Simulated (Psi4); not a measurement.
Run report: CH7NSn, single-point calculation (part 1 of 2)

The run: single-point calculation of CH7NSn. Method and program: CAM-B3LYP/def2-SVP, UKS, core potentials def2 (Psi4 1.11).

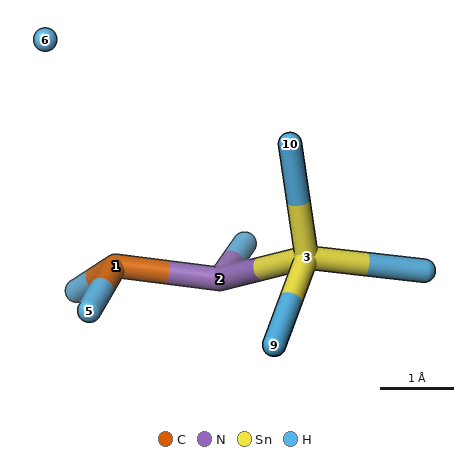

Fig. 1: The structure (stick view, seen at a tilt; atoms are numbered from 1 in the order of the input). Sticks mark near contacts.

### The input (job.dat)
```
memory 1600 mb

molecule {
  C     -2.358779    -0.715179    -0.142610
  N     -1.803379    -2.006079     0.220090
  Sn    -0.563079    -2.102579     1.821690
  H     -3.124579    -0.835579    -0.916110
  H     -2.857179    -0.272079     0.724890
  H     -0.168200     1.494600    -1.247500
  H     -1.423079    -2.477179    -0.589610
  H     -0.008679    -3.712179     1.906490
  H     -1.512979    -1.668679     3.170290
  H      0.759821    -1.014779     1.684590
  symmetry c1
}

set basis def2-SVP
set reference uks
set guess_mix true

set reference uhf
set stability_analysis follow
set max_attempts 5
energy("scf")
set reference uks
set stability_analysis none
set guess read
set guess_mix false

energy("cam-b3lyp")
print_variables()
```

Launched with:
```bash
psi4 job.dat job.out -n 1
```

### Output
```
Psi4 1.11 release

   => Loading Basis Set <=

    Name: DEF2-SVP
    Role: ORBITAL
    Keyword: BASIS

    !!!  WARNING: ECP capability is in beta. Please check occupations closely.  !!!

         ---------------------------------------------------------
                                   SCF
                              UHF Reference
                        1 Threads,   1525 MiB Core
         ---------------------------------------------------------

  ==> Geometry <==

    Molecular point group: c1
    Full point group: C1

    Geometry (in Angstrom), charge = 0, multiplicity = 1:

       Center              X                  Y                   Z               Mass
    ------------   -----------------  -----------------  -----------------  -----------------
         C           -1.512331164004     1.228658926717    -1.610740620857    12.000000000000
         N           -0.956931164004    -0.062241073283    -1.248040620857    14.003074004430
         SN           0.283368835996    -0.158741073283     0.353559379143   119.902201630000
         H           -2.278131164004     1.108258926717    -2.384240620857     1.007825032230
         H           -2.010731164004     1.671758926717    -0.743240620857     1.007825032230
         H            0.678247835996     3.438437926717    -2.715630620857     1.007825032230
         H           -0.576631164004    -0.533341073283    -2.057740620857     1.007825032230
         H            0.837768835996    -1.768341073283     0.438359379143     1.007825032230
         H           -0.666531164004     0.275158926717     1.702159379143     1.007825032230
         H            1.606268835996     0.929058926717     0.216459379143     1.007825032230

  Running in c1 symmetry.

  Rotational constants: A =      0.54231  B =      0.09702  C =      0.09165 [cm^-1]
  Rotational constants: A =  16258.19128  B =   2908.69847  C =   2747.67827 [MHz]
  Nuclear repulsion =  138.601496980282207

  Charge       = 0
  Multiplicity = 1
  Electrons    = 42
  Nalpha       = 21
  Nbeta        = 21

  ==> Algorithm <==

  SCF Algorithm Type is DF.
  DIIS enabled.
  MOM disabled.
  Fractional occupation disabled.
  Guess Type is SAD.
  Energy threshold   = 1.00e-06
  Density threshold  = 1.00e-06
  Integral threshold = 1.00e-12

  ==> Primary Basis <==

  Basis Set: DEF2-SVP
    Blend: DEF2-SVP
    Number of shells: 43
    Number of basis functions: 89
    Number of Cartesian functions: 93
    Spherical Harmonics?: true
    Max angular momentum: 2

  Core potential: DEF2-SVP
    Number of shells: 4
    Number of ECP primitives: 18
    Number of ECP core electrons: 28
    Max angular momentum: 3

   => Loading Basis Set <=

    Name: (DEF2-SVP AUX)
    Role: JKFIT
    Keyword: DF_BASIS_SCF

  ==> Integral Setup <==

  DFHelper Memory: AOs need 0.032 GiB; user supplied 1.118 GiB.
  SCF_SUBTYPE=INCORE selected. In-core MEM_DF algorithm will be used.
  Using in-core AOs.

  ==> MemDFJK: Density-Fitted J/K Matrices <==

    J tasked:                   Yes
    K tasked:                   Yes
    wK tasked:                   No
    Memory [MiB]:              1144
    Algorithm:                 Core
    Schwarz Cutoff:           1E-12
    Mask sparsity (%):       2.2724
    Fitting Condition:        1E-10

   => Auxiliary Basis Set <=

  Basis Set: (DEF2-SVP AUX)
    Blend: DEF2-UNIVERSAL-JKFIT
    Number of shells: 138
    Number of basis functions: 496
    Number of Cartesian functions: 631
    Spherical Harmonics?: true
    Max angular momentum: 5

  Minimum eigenvalue in the overlap matrix is 9.5163755703E-03.
  Reciprocal condition number of the overlap matrix is 1.8637974370E-03.
    Using symmetric orthogonalization.

  ==> Pre-Iterations <==

  SCF Guess: Superposition of Atomic Densities via on-the-fly atomic UHF (no occupation information).

   -------------------------
    Irrep   Nso     Nmo
   -------------------------
     A         89      89
   -------------------------
    Total      89      89
   -------------------------

  ==> Iterations <==

                           Total Energy        Delta E     RMS |[F,P]|

   @DF-UHF iter SAD:  -307.10732811624052   -3.07107e+02   0.00000e+00
  Mixing beta HOMO/LUMO orbitals (21,22)
   @DF-UHF iter   1:  -309.07361867367422   -1.96629e+00   6.14256e-03 ADIIS/DIIS
   @DF-UHF iter   2:  -308.90076653850900    1.72852e-01   8.80935e-03 ADIIS/DIIS
   @DF-UHF iter   3:  -308.70992407818721    1.90842e-01   1.05700e-02 ADIIS/DIIS
   @DF-UHF iter   4:  -309.32648430986450   -6.16560e-01   2.23179e-03 ADIIS/DIIS
   @DF-UHF iter   5:  -309.37492897875904   -4.84447e-02   1.02941e-03 ADIIS/DIIS
   @DF-UHF iter   6:  -309.39364316910229   -1.87142e-02   8.50352e-04 ADIIS/DIIS
   @DF-UHF iter   7:  -309.40522119406245   -1.15780e-02   9.15233e-04 ADIIS/DIIS
   @DF-UHF iter   8:  -309.35789458105700    4.73266e-02   6.11816e-04 ADIIS/DIIS
   @DF-UHF iter   9:  -309.36205418098746   -4.15960e-03   9.19901e-04 ADIIS/DIIS
   @DF-UHF iter  10:  -309.36571487821391   -3.66070e-03   9.11833e-04 ADIIS/DIIS
   @DF-UHF iter  11:  -309.36460845959897    1.10642e-03   3.70369e-04 ADIIS/DIIS
   @DF-UHF iter  12:  -309.36662853802807   -2.02008e-03   4.68524e-04 ADIIS/DIIS
   @DF-UHF iter  13:  -309.36997405872387   -3.34552e-03   1.66381e-04 ADIIS/DIIS
   @DF-UHF iter  14:  -309.37082108157085   -8.47023e-04   2.03938e-04 ADIIS/DIIS
   @DF-UHF iter  15:  -309.37141559674461   -5.94515e-04   2.48049e-04 ADIIS/DIIS
   @DF-UHF iter  16:  -309.37177458258873   -3.58986e-04   1.10507e-04 ADIIS/DIIS
   @DF-UHF iter  17:  -309.37222940212160   -4.54820e-04   5.23122e-05 DIIS
   @DF-UHF iter  18:  -309.37226786120783   -3.84591e-05   3.95041e-05 DIIS
   @DF-UHF iter  19:  -309.37226947892862   -1.61772e-06   9.68542e-06 DIIS
   @DF-UHF iter  20:  -309.37227010797534   -6.29047e-07   6.12762e-06 DIIS
   @DF-UHF iter  21:  -309.37227015221720   -4.42419e-08   8.36428e-07 DIIS
  Energy and wave function converged.

    Negative totally symmetric eigenvalue detected: -0.234280
    Wavefunction unstable!
    Lowest UHF->UHF stability eigenvalues:
       A -0.234280

    Rotating orbitals by 0.5 * pi / 2 radians along unstable eigenvector.
    Running SCF again with the rotated orbitals.
   @DF-UHF iter  22:  -309.30660758802622   -3.09307e+02   3.60633e-03 ADIIS/DIIS
   @DF-UHF iter  23:  -309.46967537655564   -1.63068e-01   1.80283e-03 ADIIS/DIIS
   @DF-UHF iter  24:  -309.49076126528269   -2.10859e-02   5.21009e-04 ADIIS/DIIS
   @DF-UHF iter  25:  -309.49370019426016   -2.93893e-03   1.78092e-04 ADIIS/DIIS
   @DF-UHF iter  26:  -309.49394765059685   -2.47456e-04   9.02777e-05 DIIS
   @DF-UHF iter  27:  -309.49402909003800   -8.14394e-05   3.84451e-05 DIIS
   @DF-UHF iter  28:  -309.49405858804232   -2.94980e-05   1.88394e-05 DIIS
   @DF-UHF iter  29:  -309.49406670056504   -8.11252e-06   8.65049e-06 DIIS
   @DF-UHF iter  30:  -309.49406835194515   -1.65138e-06   3.76855e-06 DIIS
   @DF-UHF iter  31:  -309.49406866087082   -3.08926e-07   1.50630e-06 DIIS
   @DF-UHF iter  32:  -309.49406870837902   -4.75082e-08   6.67477e-07 DIIS
    Wavefunction stable under totally symmetric rotations.
    Lowest totally symmetric eigenvalue: 0.161611
    Lowest UHF->UHF stability eigenvalues:
       A 0.161611

    Stability analysis over.

  ==> Post-Iterations <==

   @Spin Contamination Metric:   9.983974944E-01
   @S^2 Expected:                0.000000000E+00
   @S^2 Observed:                9.983974944E-01
   @S   Expected:                0.000000000E+00
   @S   Observed:                0.000000000E+00

    Orbital Energies [Eh]
    ---------------------

    Alpha Occupied:

       1A    -15.553740     2A    -11.264279     3A     -5.869918
       4A     -4.060112     5A     -4.059293     6A     -4.058645
       7A     -1.336041     8A     -1.328725     9A     -1.328303
      10A     -1.322586    11A     -1.322006    12A     -1.143556
      13A     -0.868666    14A     -0.688108    15A     -0.617986
      16A     -0.558752    17A     -0.534048    18A     -0.461204
      19A     -0.450971    20A     -0.441126    21A     -0.327427

    Alpha Virtual:

      22A      0.079312    23A      0.116692    24A      0.155655
      25A      0.165652    26A      0.180284    27A      0.213256
      28A      0.244580    29A      0.272784    30A      0.326378
      31A      0.348379    32A      0.355059    33A      0.413230
      34A      0.453061    35A      0.477481    36A      0.505601
      37A      0.592852    38A      0.603884    39A      0.652332
      40A      0.682961    41A      0.709113    42A      0.799493
      43A      0.814887    44A      0.838883    45A      0.851642
      46A      0.914674    47A      0.947397    48A      0.960244
      49A      0.988570    50A      1.026865    51A      1.109066
      52A      1.171087    53A      1.235954    54A      1.322858
      55A      1.523882    56A      1.608384    57A      1.627162
      58A      1.734929    59A      1.735915    60A      1.738411
      61A      1.743802    62A      1.767802    63A      1.799408
      64A      1.840463    65A      1.864399    66A      1.934744
      67A      1.939036    68A      1.963805    69A      2.028979
      70A      2.040909    71A      2.184893    72A      2.190169
      73A      2.204490    74A      2.236126    75A      2.366696
      76A      2.397675    77A      2.478811    78A      2.634765
      79A      2.884531    80A      2.935279    81A      2.996416
      82A      3.086480    83A      3.305452    84A      3.360817
      85A      3.687729    86A     15.401975    87A     15.480763
      88A     15.909384    89A     52.492042

    Beta Occupied:

       1A    -15.547425     2A    -11.239532     3A     -5.869910
       4A     -4.060147     5A     -4.059240     6A     -4.058604
       7A     -1.335260     8A     -1.328706     9A     -1.328175
      10A     -1.322578    11A     -1.322058    12A     -1.118493
      13A     -0.813388    14A     -0.684982    15A     -0.606149
      16A     -0.543077    17A     -0.491473    18A     -0.475974
      19A     -0.451670    20A     -0.444465    21A     -0.392123

    Beta Virtual:

      22A      0.116913    23A      0.135884    24A      0.161655
      25A      0.172265    26A      0.181916    27A      0.216853
      28A      0.252025    29A      0.283617    30A      0.329929
      31A      0.350588    32A      0.355744    33A      0.437551
      34A      0.454711    35A      0.478632    36A      0.507190
      37A      0.587822    38A      0.595935    39A      0.612867
      40A      0.681882    41A      0.705370    42A      0.813634
      43A      0.847630    44A      0.849528    45A      0.860323
      46A      0.935437    47A      0.960777    48A      0.963760
      49A      0.993480    50A      1.032841    51A      1.132143
      52A      1.187097    53A      1.244621    54A      1.331094
      55A      1.545970    56A      1.604568    57A      1.605761
      58A      1.613099    59A      1.626357    60A      1.629978
      61A      1.744306    62A      1.773888    63A      1.801912
      64A      1.842931    65A      1.888181    66A      1.937813
      67A      1.948983    68A      1.966519    69A      2.032207
      70A      2.041787    71A      2.194491    72A      2.203243
      73A      2.223190    74A      2.244137    75A      2.390404
      76A      2.429599    77A      2.500831    78A      2.656313
      79A      2.895883    80A      2.958744    81A      3.009688
      82A      3.108717    83A      3.321760    84A      3.375596
      85A      3.692989    86A     15.401999    87A     15.480778
      88A     15.909299    89A     52.492039

    Final Occupation by Irrep:
              A
    DOCC [    21 ]
    SOCC [     0 ]
    NA   [    21 ]
    NB   [    21 ]

  @DF-UHF Final Energy:  -309.49406870837902

   => Energetics <=

    Nuclear Repulsion Energy =            138.6014969802822066
    One-Electron Energy =                -781.1022144103071696
    Two-Electron Energy =                 333.0066487216458881
    Total Energy =                       -309.4940687083790181

  UHF NO Occupations:
  HONO-2 :   19  A 1.9991344
  HONO-1 :   20  A 1.9974924
  HONO-0 :   21  A 1.1029015
  LUNO+0 :   22  A 0.8970985
  LUNO+1 :   23  A 0.0025076
  LUNO+2 :   24  A 0.0008656
  LUNO+3 :   25  A 0.0006557

Computation Completed

Properties will be evaluated at   0.000000,   0.000000,   0.000000 [a0]

Properties computed using the SCF density matrix

 Multipole Moments:

 ------------------------------------------------------------------------------------
     Multipole            Electronic (a.u.)      Nuclear  (a.u.)        Total (a.u.)
 ------------------------------------------------------------------------------------

 L = 1.  Multiply by 2.5417464519 to convert [e a0] to [Debye]
 Dipole X            :         22.8070082          -22.5786932            0.2283150
 Dipole Y            :        -16.3794658           16.1854172           -0.1940486
 Dipole Z            :         30.5453193          -30.5498720           -0.0045528
 Magnitude           :                                                    0.2996721

 ------------------------------------------------------------------------------------

	total time  =         14 seconds =       0.23 minutes

   => Loading Basis Set <=

    Name: DEF2-SVP
    Role: ORBITAL
    Keyword: BASIS

    !!!  WARNING: ECP capability is in beta. Please check occupations closely.  !!!

         ---------------------------------------------------------
                                   SCF
                              UKS Reference
                        1 Threads,   1525 MiB Core
         ---------------------------------------------------------

  ==> Geometry <==

    Molecular point group: c1
    Full point group: C1

    Geometry (in Angstrom), charge = 0, multiplicity = 1:
```

Cost: the Psi4 run behind this (10 atoms in its input) took 35 s (wall time) on one thread of AMD EPYC 7R43 (Zen 3). The host was shared with other jobs, which can slow a run.
